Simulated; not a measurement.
## Two runs on MgGeSb2

System: MgGeSb2 (P-4m2, 4 atoms in the cell).
Method of the first run: DFT, PBE, plane waves, PAW, no spin polarisation.

The structure was built on a prototype by a generator; it need not be a known phase. The geometry comes from this level: r2SCAN. Text and figures count atoms from 1; the logs count them from 0 in places.

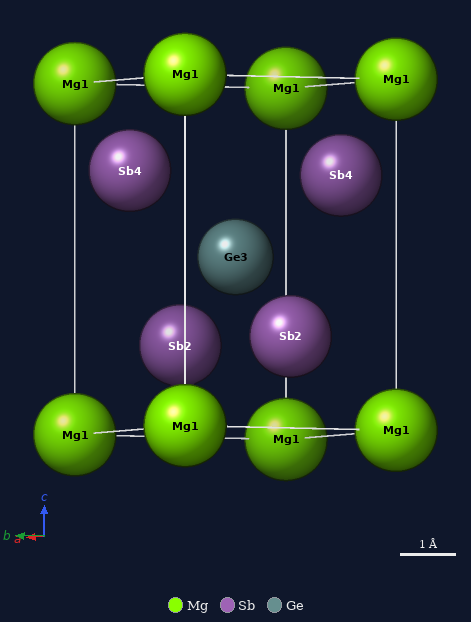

The structure as given in the input (spheres-only view of the cell of the calculation, seen at an oblique angle; atoms are numbered from 1 in the order of the input). An atom can appear more than once, as a periodic image.

## Input, the first run
```yaml
crystal:
  lattice:
    - [4.4024110279, 0.0, 0.0]
    - [0.0, 4.4024110279, 0.0]
    - [0.0, 0.0, 6.4951829281]
  atoms:
    - { symbol: Mg, position: [0.0, 0.0, 0.0] }
    - { symbol: Sb, position: [0.0, 0.5, 0.2607511155] }
    - { symbol: Ge, position: [0.5, 0.5, 0.5] }
    - { symbol: Sb, position: [0.5, 0.0, 0.7392488845] }
kpoints:
  mp_grid: { grid: [4, 4, 4] }
hamiltonian:
  xc: pbe
scf:
  occupations: { method: fermi_dirac, width: 0.02 }
  n_extra_bands: 5
output:
  forces: true
  stress: true
  eigenvalues: true
```

Command:
```bash
dft run input.yaml --threads 4 --pin off --max-ram 3686MiB --backend cpu --events-out ev --progress --plain --runs-dir out
```

Hardware: 4 threads of Arm Neoverse N1, 112 GiB of memory available, shared host.

## Output, shortened to warnings, some set-up lines, iterations and results (the first run)
```
Basis set: ecut = 420 eV, 2453 PW (Γ), exchange–correlation on 60×60×90 points (8 copies of the dense FFT grid, shifted against one another)
Symmetry: 8 space group operations
k-points: 18 of 64 (time reversal used)
Initial density: superposition of atomic densities (neutral atoms: chi_scale 0, normalization atom), corrected by the library's trained network
[...]
SCF iter   1: F=—  HF=-19187.809462 eV  |F-HF|=—  |Δ(HF+E_count)|=         —  Δρ=1.67e-3  dr2=7.99e-3  ethr=1.77e-3  ⟨swp⟩=6.9  Hψ=2452  notcnv=0
SCF iter   2: F=—  HF=-19187.807223 eV  |F-HF|=—  |Δ(HF+E_count)|=   2.24e-3  Δρ=1.17e-3  dr2=6.23e-3  ethr=1.48e-5  ⟨swp⟩=3.0  Hψ=1321  notcnv=0  defer=10
SCF iter   3: F=—  HF=-19187.805736 eV  |F-HF|=—  |Δ(HF+E_count)|=   1.49e-3  Δρ=2.57e-4  dr2=2.01e-4  ethr=1.15e-5  ⟨swp⟩=3.1  Hψ=1071  notcnv=0  defer=10
SCF iter   4: F=—  HF=-19187.805710 eV  |F-HF|=—  |Δ(HF+E_count)|=   2.58e-5  Δρ=8.66e-5  dr2=6.21e-6  ethr=3.72e-7  ⟨swp⟩=2.0  Hψ=980  notcnv=0  defer=10
SCF iter   5: F=—  HF=-19187.805746 eV  |F-HF|=—  |Δ(HF+E_count)|=   3.60e-5  Δρ=2.20e-5  dr2=4.36e-7  ethr=1.15e-8  ⟨swp⟩=2.0  Hψ=980  notcnv=0  defer=10
SCF iter   6: F=-19187.805746 eV  HF=-19187.805746 eV  |F-HF|=3.50e-9  |Δ(HF+E_count)|=   6.27e-7  Δρ=7.10e-6  dr2=4.86e-8  ethr=1.85e-10  ⟨swp⟩=8.1  Hψ=2681  notcnv=0
SCF 1 converged in 6 iterations: F = -19187.805746 eV  dr2 = 4.86e-8
SCF converged after 6 iterations
Free energy (F): -19187.805746 eV
Harris-Foulkes:  -19187.805746 eV  (|F-HF|=3.50e-9)
Internal energy: -19187.804063 eV  (E = F + TS)
E sigma→0 (E₀):  -19187.804904 eV
Entropy (-TS):   -0.001684 eV (-0.421 meV/atom)
Fermi energy:    6.435913 eV
--- Per-component energies (eV) ---
  E_band       = -953.545402
  E_kinetic    = 600.722886
  E_local      = -8160.141230  (includes V_loc(G=0)·N_el)
  E_nonlocal   = 1239.406600
  E_hartree    = 3495.965982
  E_xc         = -380.176122
  E_vxc        = -292.861140  (∫ρ·V_xc dr)
  E_paw        = -11464.566840  (= ΣΔE_a)
  E_vpaw       = -1332.601728  (= ΣTr[D̂ρ^β])
  E_aug_tail   = 0.000292  (compensation charges beyond the density's cutoff)
  E_ewald      = -4519.015630
  E_smearing   = -0.001684  (= −TS)
  E_closure    = -0.000000  (closes the sum)
  Σ components = -19187.805746   (vs F -19187.805746, Δ=0.00e0)
--- Forces (eV/Å), atoms counted from 1 ---
  atom   1  Mg    -0.00000000     0.00000000     0.00000000
  atom   2  Sb     0.00000000     0.00000000    -0.07575121
  atom   3  Ge    -0.00000000     0.00000000     0.00000000
  atom   4  Sb     0.00000000     0.00000000     0.07575121
  max |Σ_I F_I| component: 3.82e-17 eV/Å
--- Stress (GPa, compression-positive) ---
        1.630148       0.000000      -0.000000
        0.000000       1.630148       0.000000
       -0.000000       0.000000       1.078035
  P = ⅓ Tr σ = 1.4461 GPa (14.461 kbar)
```

The second run used a changed input.

## The two runs side by side

```tsv
quantity	the first run	the second run
outcome	converged	converged
free energy per atom (eV)	−4796.9514	−4789.2545
energy per atom, smearing taken to zero (eV)	−4796.9512	−4789.2541
gap on the mesh (eV)	0.00	0.00
pressure (GPa)	1.45	2.60
largest force (eV/Å)	0.076	0.761
SCF iterations	6	9
irreducible k-points	18	18
plane waves at Γ	2453	807
wall time (shared host)	2.7 s	1.6 s
```

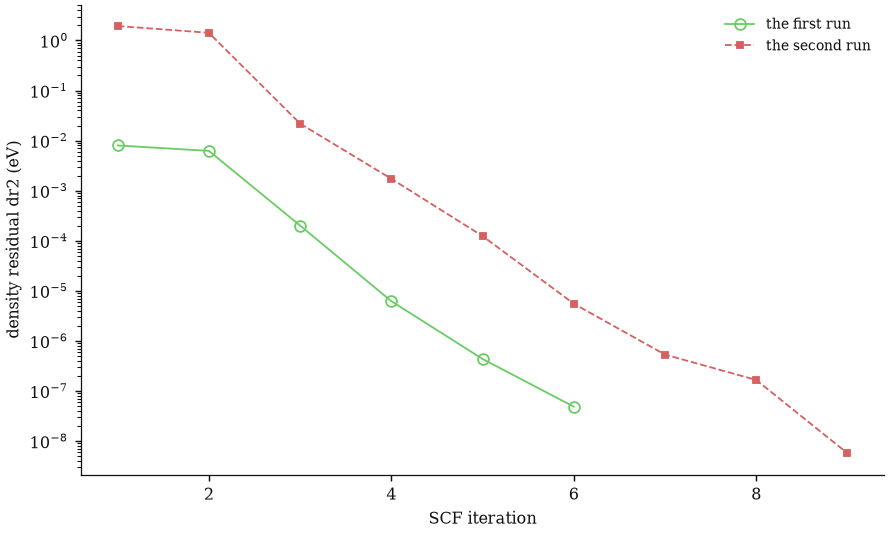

Convergence of the two runs: density residual dr2 against the SCF iteration. The first run takes 6 iterations in all, and the second run takes 9.

What was changed in the input?

The change (lines with − go, lines with + come):
```diff
+basis:
+  ecutwfc: 200
```

The free energy of the second run is 7696.9 meV per atom higher, which measures how much it depends on this numerical setting. The pressure goes from 1.45 to 2.60 GPa. The largest force goes from 0.076 to 0.761 eV/Å. More plane waves can only lower the energy of a fixed Hamiltonian, so the higher cutoff gives the lower value. The SCF takes 9 iterations against 6. The plane waves at Γ go from 2453 to 807.

## Output, shortened to warnings, some set-up lines, iterations and results (the second run)
```
Warning: basis.ecutwfc = 200 eV is below the records' recommended 420 eV, and the density's cutoff is lower with it unless basis.ecutrho_ratio is high enough to keep the records' density cutoff: compare with a run at a higher cutoff
Basis set: ecut = 200 eV, 807 PW (Γ), exchange–correlation on 48×48×60 points (8 copies of the dense FFT grid, shifted against one another)
Symmetry: 8 space group operations
k-points: 18 of 64 (time reversal used)
Initial density: superposition of atomic densities (neutral atoms: chi_scale 0, normalization atom), corrected by the library's trained network
[...]
SCF iter   1: F=—  HF=-19160.051397 eV  |F-HF|=—  |Δ(HF+E_count)|=         —  Δρ=5.87e-2  dr2=1.94e0  ethr=1.77e-3  ⟨swp⟩=6.3  Hψ=2233  notcnv=0
SCF iter   2: F=—  HF=-19158.243220 eV  |F-HF|=—  |Δ(HF+E_count)|=    1.81e0  Δρ=3.75e-2  dr2=1.42e0  ethr=1.77e-3  ⟨swp⟩=3.0  Hψ=1780  notcnv=0  defer=10
SCF iter   3: F=—  HF=-19157.023350 eV  |F-HF|=—  |Δ(HF+E_count)|=    1.22e0  Δρ=2.93e-3  dr2=2.18e-2  ethr=1.77e-3  ⟨swp⟩=2.8  Hψ=1103  notcnv=0  defer=10
SCF iter   4: F=—  HF=-19157.017949 eV  |F-HF|=—  |Δ(HF+E_count)|=   5.40e-3  Δρ=8.36e-4  dr2=1.73e-3  ethr=4.03e-5  ⟨swp⟩=2.2  Hψ=895  notcnv=0  defer=9
SCF iter   5: F=—  HF=-19157.017736 eV  |F-HF|=—  |Δ(HF+E_count)|=   2.13e-4  Δρ=2.85e-4  dr2=1.24e-4  ethr=3.21e-6  ⟨swp⟩=2.2  Hψ=698  notcnv=0  defer=9
SCF iter   6: F=—  HF=-19157.017665 eV  |F-HF|=—  |Δ(HF+E_count)|=   7.10e-5  Δρ=4.98e-5  dr2=5.53e-6  ethr=2.29e-7  ⟨swp⟩=2.9  Hψ=1154  notcnv=0  defer=9
SCF iter   7: F=—  HF=-19157.018082 eV  |F-HF|=—  |Δ(HF+E_count)|=   4.17e-4  Δρ=1.94e-5  dr2=5.33e-7  ethr=1.02e-8  ⟨swp⟩=2.1  Hψ=1037  notcnv=0  defer=9
SCF iter   8: F=—  HF=-19157.018082 eV  |F-HF|=—  |Δ(HF+E_count)|=   1.55e-7  Δρ=8.29e-6  dr2=1.66e-7  ethr=1.85e-10  ⟨swp⟩=7.5  Hψ=2414  notcnv=0
SCF iter   9: F=-19157.018082 eV  HF=-19157.018082 eV  |F-HF|=1.00e-9  |Δ(HF+E_count)|=   1.16e-8  Δρ=2.13e-6  dr2=5.72e-9  ethr=1.85e-10  ⟨swp⟩=4.2  Hψ=1821  notcnv=0
SCF 1 converged in 9 iterations: F = -19157.018082 eV  dr2 = 5.72e-9
SCF converged after 9 iterations
Free energy (F): -19157.018082 eV
Harris-Foulkes:  -19157.018082 eV  (|F-HF|=1.00e-9)
Internal energy: -19157.014324 eV  (E = F + TS)
E sigma→0 (E₀):  -19157.016203 eV
Entropy (-TS):   -0.003759 eV (-0.940 meV/atom)
Fermi energy:    6.443104 eV
--- Per-component energies (eV) ---
  E_band       = -1028.637685
  E_kinetic    = 679.861984
  E_local      = -8117.523479  (includes V_loc(G=0)·N_el)
  E_nonlocal   = 1221.589122
  E_hartree    = 3453.157125
  E_xc         = -392.500395
  E_vxc        = -307.897678  (∫ρ·V_xc dr)
  E_paw        = -11482.575633  (= ΣΔE_a)
  E_vpaw       = -1410.972389  (= ΣTr[D̂ρ^β])
  E_aug_tail   = -0.007418  (compensation charges beyond the density's cutoff)
  E_ewald      = -4519.015630
  E_smearing   = -0.003759  (= −TS)
  E_closure    = -0.000000  (closes the sum)
  Σ components = -19157.018082   (vs F -19157.018082, Δ=0.00e0)
--- Forces (eV/Å), atoms counted from 1 ---
  atom   1  Mg    -0.00000000     0.00000000     0.00000000
  atom   2  Sb     0.00000000     0.00000000    -0.76134988
  atom   3  Ge    -0.00000000     0.00000000     0.00000000
  atom   4  Sb     0.00000000     0.00000000     0.76134988
  max |Σ_I F_I| component: 5.55e-17 eV/Å
--- Stress (GPa, compression-positive) ---
        3.295381       0.000000      -0.000000
        0.000000       3.295381       0.000000
       -0.000000       0.000000       1.199625
  P = ⅓ Tr σ = 2.5968 GPa (25.968 kbar)
```

For the second run: Warnings: the cutoff is below the recommended one.
